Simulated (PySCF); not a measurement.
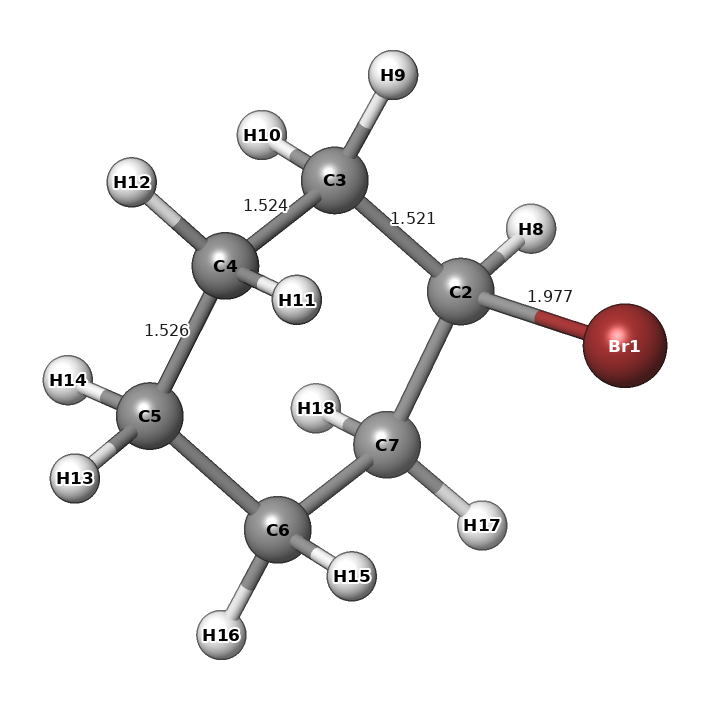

Bond lengths are marked in Å; every bond is drawn as one stick. The geometry was computed by an optimisation with PBE0-D3(BJ)/def2-SVP. No frequency run is at hand to confirm it as a minimum.

**Which of the marked bonds are single, double, triple or aromatic?**

Br1–C2 single; C2–C3 single; C3–C4 single; C4–C5 single.

**Give the structure as SMILES.**

BrC1CCCCC1

Time and hardware: the PBE0-D3(BJ)/def2-SVP geometry optimisation behind this (18 atoms in its input) needed 50 s of wall time on one thread (processor not recorded).
